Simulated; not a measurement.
# A vibronic line shape

A model of a colour centre with displaced harmonic modes; the modes are chosen for illustration and stand for no material. The left panel shows three vibrations and how strongly an electronic transition excites each, the right one the spectrum that follows at 600 K. The transition without any vibration lies at 4.097 eV (dashed).

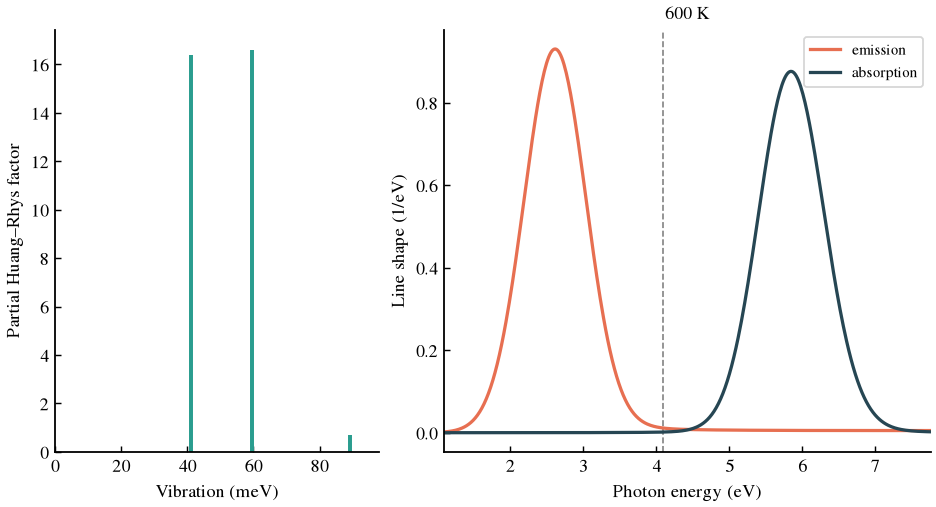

The Huang–Rhys factors add up to 33.70, the mean number of quanta that the transition leaves behind at low temperature. The mode at 59.5 meV carries the largest part of the relaxation energy, which is 1.73 eV in all. At absolute zero the zero-phonon line has a share exp(−33.70) = 2.3 × 10⁻¹⁵ of the line shape, before the factor of the photon energy that emission and absorption add, so the spectrum is all sideband. Emission peaks at 2.615 eV and absorption at 5.840 eV, on either side of the zero-phonon line.

Unless a measurement is named, the values are calculated.

Run time: 1.2 s on 1 thread of Arm Neoverse N1, shared host (sum-sidebands (post-processing)).
